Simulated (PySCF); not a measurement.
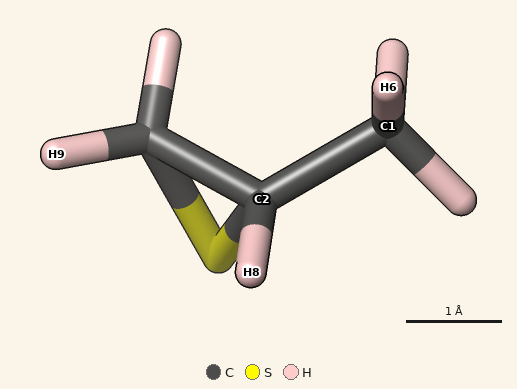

Figure 1. The input geometry (stick view, seen at a tilt; atoms are numbered from 1 in the order of the input).

## C₃H₆S: NMR shielding calculation

System: C₃H₆S.
Method: GIAO KT2/pcSseg-1 NMR shielding, non-relativistic, gas phase (PySCF 2.14.0).

The geometry comes from this level: GFN2-xTB, MD frame at 1885.5 fs, 220 K. Figures and captions count atoms from 1; the log counts them from 0 in places.

Log
```
coarse grid: 8608 points
cycle   1  E = -521.1900211279  dE =  3.556e-01  |g| = 3.659e-01  |ddm| = 2.827e+00
cycle   2  E = -521.1657324557  dE =  2.429e-02  |g| = 4.781e-01  |ddm| = 8.668e-01
cycle   3  E = -521.2259938845  dE = -6.026e-02  |g| = 7.948e-02  |ddm| = 5.010e-01
cycle   4  E = -521.2275224419  dE = -1.529e-03  |g| = 3.145e-02  |ddm| = 1.432e-01
cycle   5  E = -521.2278009887  dE = -2.785e-04  |g| = 5.480e-03  |ddm| = 3.720e-02
cycle   6  E = -521.2278076439  dE = -6.655e-06  |g| = 2.206e-03  |ddm| = 8.104e-03
final grid: 77608 points
cycle   7  E = -521.2575319040  dE = -9.954e-05  |g| = 1.797e-02  |ddm| = 3.528e-02
cycle   8  E = -521.2572485056  dE =  2.834e-04  |g| = 3.562e-02  |ddm| = 5.337e-02
cycle   9  E = -521.2576005706  dE = -3.521e-04  |g| = 3.473e-03  |ddm| = 4.271e-02
cycle  10  E = -521.2576040985  dE = -3.528e-06  |g| = 9.953e-04  |ddm| = 5.207e-03
cycle  11  E = -521.2576043420  dE = -2.436e-07  |g| = 1.263e-04  |ddm| = 8.309e-04
cycle  12  E = -521.2576043462  dE = -4.192e-09  |g| = 5.065e-05  |ddm| = 2.128e-04
cycle  13  E = -521.2576043468  dE = -6.057e-10  |g| = 1.582e-05  |ddm| = 6.374e-05
```

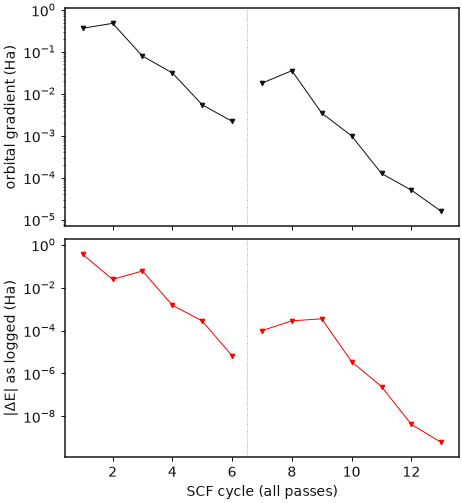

Figure 2. Convergence of the self-consistent field: orbital gradient and size of the energy change against the SCF cycle. The dotted line marks the change from a coarse to the final integration grid. The first 6 cycles use a coarse grid, the final grid takes over at cycle 7, and the field converges after 13 cycles in all.

```
converged SCF energy = -521.2576043468

GIAO shielding tensors (ppm)
atom      isotropic    diamagn.    paramagn.     s11        s22        s33       span
  0 C      155.454     247.150     -91.696    133.677    150.589    182.095     48.418
  1 C      149.975     255.226    -105.251    118.827    157.312    173.788     54.961
  2 C      156.257     250.230     -93.973    132.535    158.002    178.235     45.700
  3 S      718.995    1057.258    -338.264    331.914    690.730   1134.341    802.427
  4 H       31.635      30.515       1.119     27.959     29.855     37.091      9.132
  5 H       28.705      28.507       0.198     23.827     25.976     36.312     12.485
  6 H       28.926      27.119       1.806     24.226     27.160     35.391     11.165
  7 H       28.331      30.093      -1.763     21.247     26.603     37.142     15.896
  8 H       29.535      29.862      -0.327     23.639     25.776     39.190     15.551
  9 H       30.479      32.071      -1.592     24.745     27.592     39.100     14.355
```

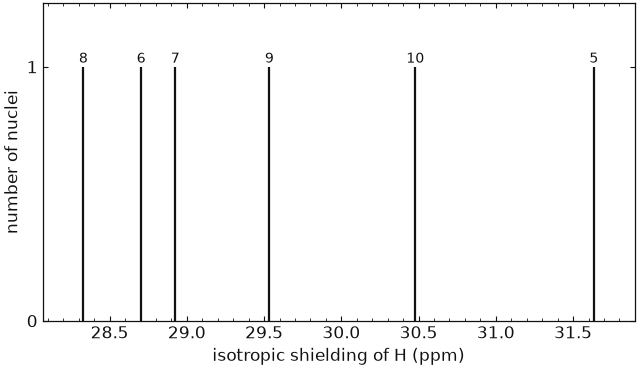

Figure 3. Isotropic shieldings of the hydrogen nuclei in this fixed geometry, labelled by atom number; shielding grows to the right, so chemical shift grows to the left. The least shielded is H8 (28.3 ppm), the most shielded H5 (31.6 ppm).

This output came from the following input.

Input file
```
{"job": {"kind": "nmr", "xc": "KT2", "basis": "pcSseg-1", "pop": false}, "charge": 0, "multiplicity": 1}
C      1.940686     0.964722     0.054600
C      1.504026    -0.097616     1.067245
C      0.230545    -0.767818     0.906378
S      1.698166    -1.802154     0.553934
H      1.512592     0.782012    -0.902566
H      1.590836     1.920414     0.516052
H      3.043008     0.868268     0.021244
H      1.890306     0.059073     2.075400
H     -0.388085    -1.084065     1.706773
H     -0.286179    -0.515184     0.020627
```

The first line tells a small driver script what to run in PySCF; the rest is the geometry in Å.

Run as:
```bash
OMP_NUM_THREADS=1 python <driver script> task.json out
```

Results in brief

| quantity | value |
| --- | --- |
| outcome | converged |
| total energy | −521.257604 hartree |
| HOMO | −5.23 eV |
| LUMO | −0.55 eV |
| dipole moment | 2.07 D |
| isotropic shielding, C | 150.0 to 156.3 ppm |
| isotropic shielding, S | 719.0 ppm |
| isotropic shielding, H | 28.3 to 31.6 ppm |
| hardware | 1 CPU thread, shared host |
| wall time | 8.2 s |
| peak memory | 0.43 GiB |

Hardware used: one thread of Intel Xeon at 2.8 GHz. The machine was shared with other jobs.
